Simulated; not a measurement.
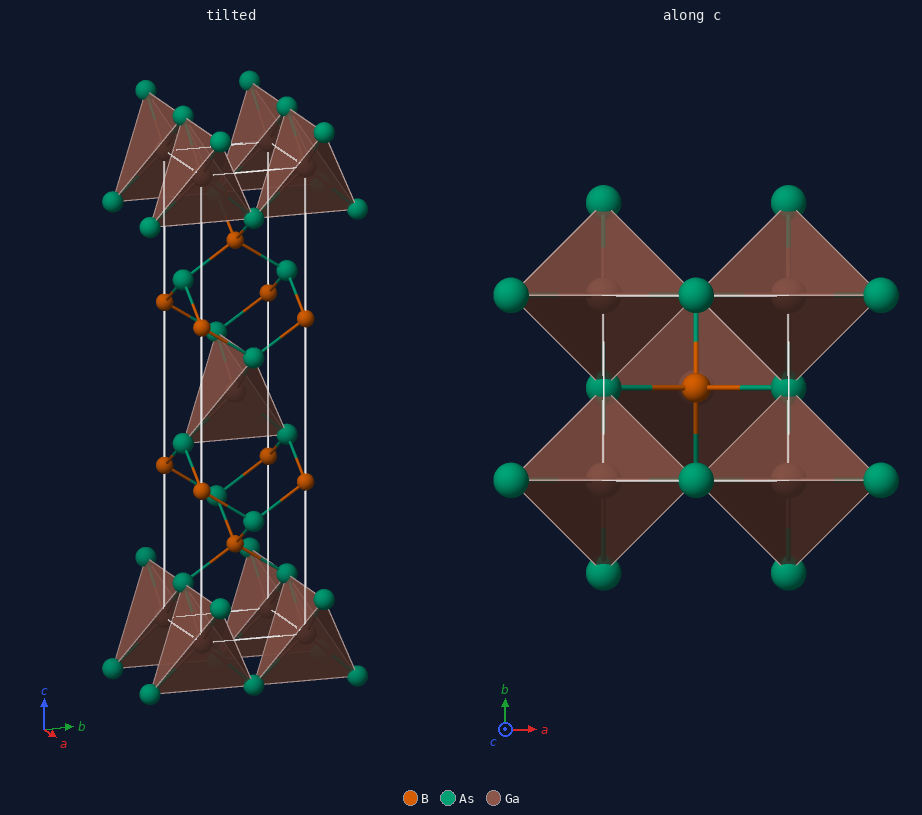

A polyhedral rendering, viewed slightly off an axis and along the c axis. One conventional unit cell is outlined, and atoms on its boundary appear in each equivalent place. Some neighbours outside the box are added.

GaB$_{2}$As$_{3}$, space group I-4m2 (No. 119), a = 3.560 Å, b = 3.560 Å, c = 15.562 Å, α = 90.00°, β = 90.00°, γ = 90.00°. Its origin is a structure type filled with these elements by a generator (whether the compound takes this form wasn't checked). Earlier steps of the study, as a rule a relaxation of our own, may have changed the cell and positions, so they can lie some per cent off the listed ones. It went into a calculation with the program.

This one geometry was computed with an electronic-structure code (DFT, plane waves, PAW) at three levels of theory: PBE, PBE with spin-orbit coupling and r2SCAN. It was relaxed beforehand with r2SCAN.

Question: Which level gives the highest pressure at this volume, and what does that say about its equilibrium volume?

Answer: Highest: PBE (2.4 GPa) and PBE with spin-orbit coupling (2.4 GPa), which points to the largest equilibrium volume. Lowest, with the smallest volume: r2SCAN (0.0 GPa). Levels within 0.5 GPa of each other can't be told apart.

Question: How does the band gap change with the level of theory?

Answer: PBE with spin-orbit coupling: a gap of 0.43 eV, indirect, though the smallest direct gap is only 8 meV larger; PBE: a gap of 0.52 eV, indirect, though the smallest direct gap is only 8 meV larger; r2SCAN: a gap of 0.75 eV, indirect, though the smallest direct gap is only 8 meV larger.

Question: Collect the results in a table.

Answer:
| level | cutoff (eV) | k-mesh of the run's cell | gap (eV) | pressure (GPa) |
| --- | --- | --- | --- | --- |
| PBE | 420 | 10×10×10 | 0.52 | 2.4 |
| PBE with spin-orbit coupling | 420 | 10×10×10 | 0.43 | 2.4 |
| r2SCAN | 500 | 10×10×10 | 0.75 | 0.0 |

Gaps are taken on the k-mesh, the band path or extra points of each run.

Timing: 3 timed runs behind this (inputs of 6 atoms) took 35 s to 2.1 min of wall time each, on 4 threads of AMD EPYC (Zen 3). For example: PBE band structure, 35 s; r2SCAN single point, 56 s. Launch command: `dft run input.yaml --threads 4 --pin off --max-ram 6451MiB --backend cpu --events-out ev --progress --plain --runs-dir out`. The times give a sense of scale, and aren't a controlled comparison. The hosts were shared, and the program was a development build.
